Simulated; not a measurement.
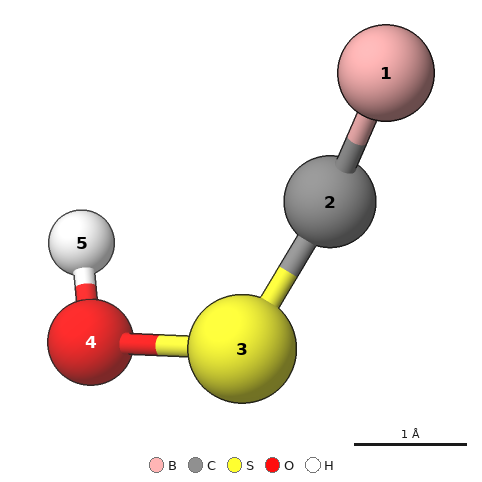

Orthographic view with a scale bar. The computed structure is the end point of a PBE0-D4/def2-TZVP optimisation. No frequency run is at hand to confirm it as a minimum.

Reconstruct the coordinates (Å) as seen: x to the right, y up, z towards the viewer, origin at the mean of the atomic positions.

```xyz
5
CHBOS
B    1.43   1.51   1.09
C    0.93   0.36   0.29
S    0.14  -0.96   0.28
O   -1.21  -0.90  -0.64
H   -1.29  -0.01  -1.02
```

Timing: the PBE0-D4/def2-TZVP run behind this (5 atoms in its input) took 20 s of wall time on 2 threads of Arm Neoverse V2. The host was shared, and the program was a development build.
